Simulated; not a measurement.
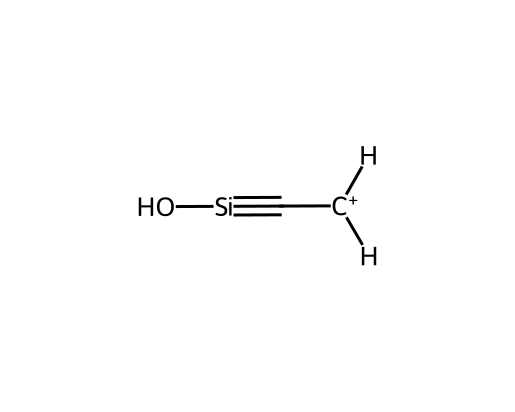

State: charge +1, singlet. Computed geometry: PBE0-D4/def2-TZVP optimisation. No frequency run is at hand to confirm it as a minimum. Level of theory: RKS PBE0-D4/def2-TZVPP.

Question: Estimate the LUMO energy (Kohn–Sham orbital).

Answer: −9.38 eV.

Question: Estimate the dispersion correction.

Answer: −9.0 kJ/mol.

Question: What is the HOMO energy (Kohn–Sham orbital)?

Answer: −13.36 eV.

The PBE0-D4/def2-TZVPP run behind this (7 atoms in its input) took 2.6 s of wall time on 2 threads of Arm Neoverse V1. The host was shared, and the program was a development build.
